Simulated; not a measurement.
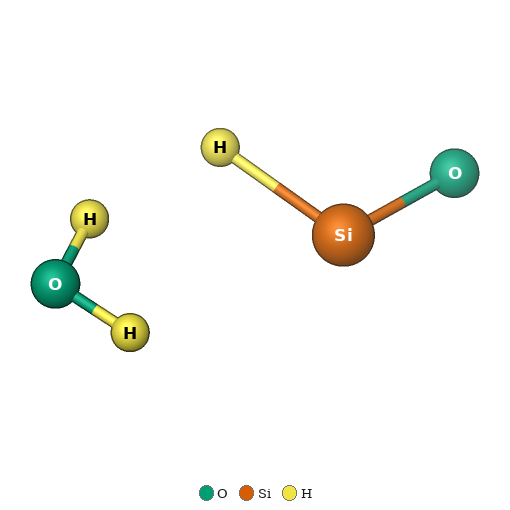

Source: calculation with the program.

Rendered structure (ball-and-stick style). Every bond is drawn as one stick, whatever its order.

Charge −1, singlet.

Identify the structure.

It has 6 atoms: 3 hydrogen, 2 oxygen and 1 silicon (H₃O₂Si⁻). Judged by distances it falls into 2 fragments: HOSi, H2O. All atoms lie on one plane. Coordination: 1 Si bent; 1 O bent.

Run time: the PBE0-D4/def2-TZVPD run behind this (6 atoms in its input) took 20 s (wall time) on 2 threads of Arm Neoverse V2. The host was shared, so the time is rough. The program was a development build.
